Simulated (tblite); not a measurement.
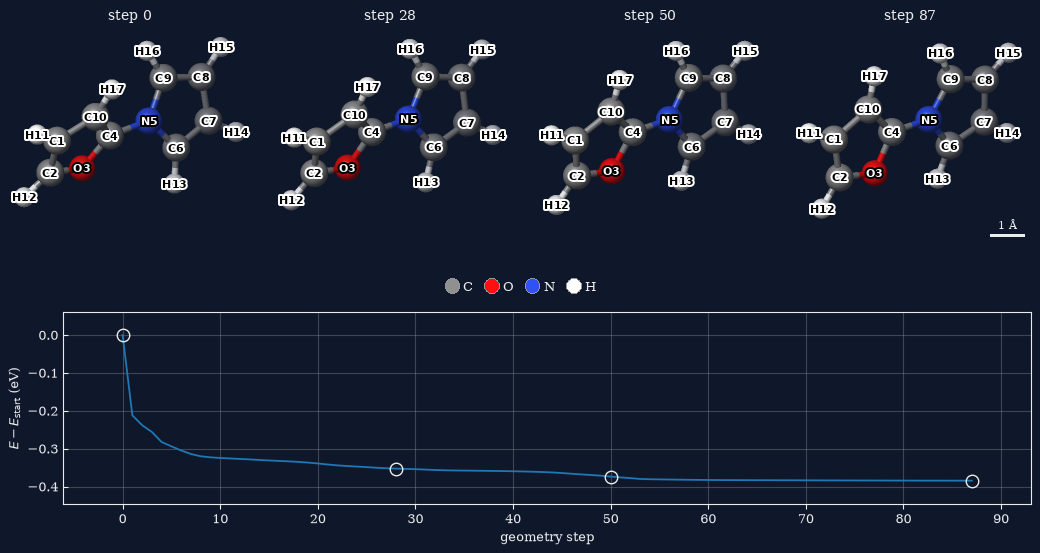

Frames of a relaxation of C$_{8}$H$_{7}$NO, marked on the history of the run. The picture is a ball-and-stick view, seen from a free direction.

These are results of GFN2-xTB geometry optimisation, gas phase in tblite 0.8.0, not measurements. 

**Describe the path.**

After 87 geometry steps the energy has fallen by 0.384 eV. The atom that moves furthest after the best rigid fit is H17 (0.73 Å). Largest moves by element: H 0.73 Å, O 0.45 Å, C 0.35 Å, N 0.07 Å. Some distances before and after: C4–N5 1.443 → 1.378 Å, C1–C2 1.398 → 1.357 Å, C2–O3 1.314 → 1.351 Å, C7–C8 1.380 → 1.413 Å. Bond angles that change, for instance: O3–C4–N5 126.5° → 118.0°, N5–C6–H13 128.1° → 120.7°, O3–C2–H12 123.8° → 116.9°. Among other motions, torsion angles change about C4–N5 by about 35°. From step 0 to 28: H13 moves most (0.27 Å), energy −0.353 eV. From step 28 to 50: H17 moves most (0.37 Å), energy −0.021 eV. From step 50 to 87: H12 moves most (0.27 Å), energy −0.011 eV.

The GFN2-xTB geometry optimisation behind this (17 atoms in its input) took 1.3 s on one thread of AMD EPYC 7R43, with a peak memory of 0.18 GiB. The host was shared with other jobs.
